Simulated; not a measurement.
## Single-point calculation, with input and output: C3H2O

- system: C3H2O, SMILES C#CC=O
- method: RPA (PBE)/aug-cc-pVDZ, RKS

A bond length was changed on purpose from its optimised value.

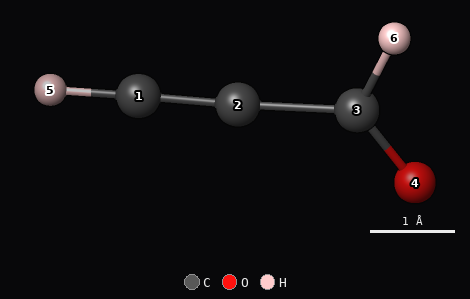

Figure 1. The structure (ball-and-stick view, seen at a tilt; atoms are numbered from 1 in the order of the input).

Results in brief

```csv
quantity,value
outcome,converged
total energy,−190.412528 hartree
SCF energy,−190.447132 hartree
correlation energy,−0.885603 hartree
basis functions,110
SCF solution under orbital rotations,stable
hardware,"1 thread of Arm Neoverse V2, 24 GiB of memory available, shared host"
wall time,3.9 s
peak memory,0.18 GiB
```

Input file
```yaml
crystal:
  periodic: [false, false, false]
  atoms:
    - symbol: C
      position_ang: [-0.406445, 1.055344, -1.062170]
    - symbol: C
      position_ang: [-0.140545, 0.192644, -0.268970]
    - symbol: C
      position_ang: [0.228455, -0.807856, 0.704030]
    - symbol: O
      position_ang: [-0.363445, -1.842856, 0.859030]
    - symbol: H
      position_ang: [-0.657645, 1.809444, -1.771870]
    - symbol: H
      position_ang: [1.160000, -0.535700, 1.342000]
basis:
  gaussian:
    orbitals: aug-cc-pVDZ
hamiltonian:
  xc: pbe
correlation:
  method: rpa
```

Launched with:
```bash
dft run in.yaml --threads 1 --pin off --max-ram 2610MiB --events-out events.jsonl --progress --plain --runs-dir runs
```

Output
```
Functional definition: PBE
  name "PBE"
  parameter kappa = 0.804
  parameter beta = 0.06672455060314922
  exchange = pbe_x(kappa = kappa, mu = beta*pi^2/3)
  correlation = pbe_c(beta = beta)
1105 factors; integrals over basis functions are off by at most 5.2e-4 eV
mean field evaluation 1: about -5174.9318 eV, gradient 5.4e1 eV
mean field evaluation 2: about -5174.9295 eV, gradient 5.4e1 eV
mean field evaluation 4: about -5179.9068 eV, gradient 3.3e1 eV
mean field evaluation 8: about -5182.3294 eV, gradient 4.8e-1 eV
mean field evaluation 16: about -5182.3304 eV, gradient 3.1e-5 eV
mean field -5182.33041185 eV, -190.4471299256 hartree, gradient 5.9e-6 eV, S^2 0.000000; 0 other end points of the search recorded, 0 dependent functions left out
4 core orbitals not correlated: weight in the atoms' cores, before any rotation towards them, 1.000 or more for the frozen orbitals, at most 0.000 for the correlated occupied ones
reference -5157.29036337 eV, -189.5269251169 hartree; 10, 10 occupied and 96, 96 virtual orbitals, 1105 factors
Total energy: -5181.38884028 eV, -190.4125278089 hartree
```
